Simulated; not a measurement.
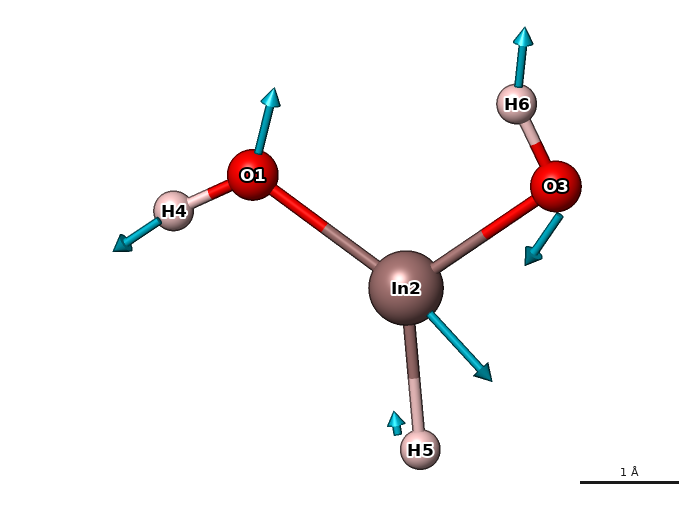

Arrows show the forces on the atoms, 0.9 Å of arrow for 1 eV/Å; forces under a tenth of the largest aren't drawn. Level of theory: RHF-CCSD(T) (frozen core)/def2-TZVPP.

Q: On which atom is the force largest, and how large is it?

A: On In2: 1.07 eV/Å.

List the force components in the frame of the picture (x right, y up, z towards the viewer), in eV/Å.

```csv
atom,Fx,Fy,Fz
O1,0.19,0.76,0.26
In2,0.72,−0.79,0.02
O3,−0.40,−0.58,−0.30
H4,−0.54,−0.36,−0.25
H5,−0.05,0.28,0.04
H6,0.07,0.69,0.23
```

The CCSD(T)/def2-TZVPP run behind this (6 atoms in its input) needed 7.1 min on 2 threads (processor not recorded). The program was a development build.
